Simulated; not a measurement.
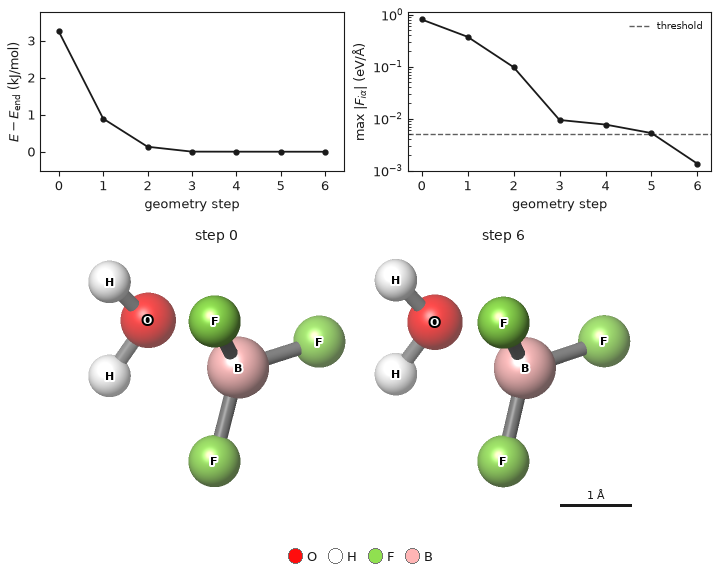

First and last geometry of a relaxation of BH2OF3, with the history of the run. Style: ball-and-stick. Shown at a tilt.

All numbers below come from an electronic-structure code, RKS PBE0-D4/def2-TZVP. (force threshold 0.005 eV/Å; at most 200 steps)

> Did the run converge, and what did it change?

It converged. After 6 geometry steps the energy has fallen by 3.25 kJ/mol. The largest force component goes from 0.81 to 0.0014 eV/Å. The atom that moves furthest after the best rigid fit is the O atom (0.051 Å). By element the largest moves are O 0.051 Å, H 0.047 Å, F 0.034 Å, B 0.014 Å. Among the contacts that change: H–O 0.980 → 0.965 Å, B–F 1.365 → 1.352 Å, B–F 1.347 → 1.337 Å. Bond angles that change, for instance: H–O–H 105.4° → 107.8°.

```csv
step,"E − E(0), kJ/mol","largest force component, eV/Å"
0,0.00,0.8098
1,-2.35,0.3759
2,-3.11,0.0980
3,-3.25,0.0094
4,-3.25,0.0077
5,-3.25,0.0053
6,-3.25,0.0014
```

Cost: the PBE0-D4/def2-TZVP relaxation behind this (7 atoms in its input) needed 13 s on 4 threads of Arm Neoverse V1. Launch command: `dft run in.yaml --threads 4 --pin off --events-out ev --progress --plain --max-ram 9574MiB`. The host was shared with other jobs. The program was a development build.
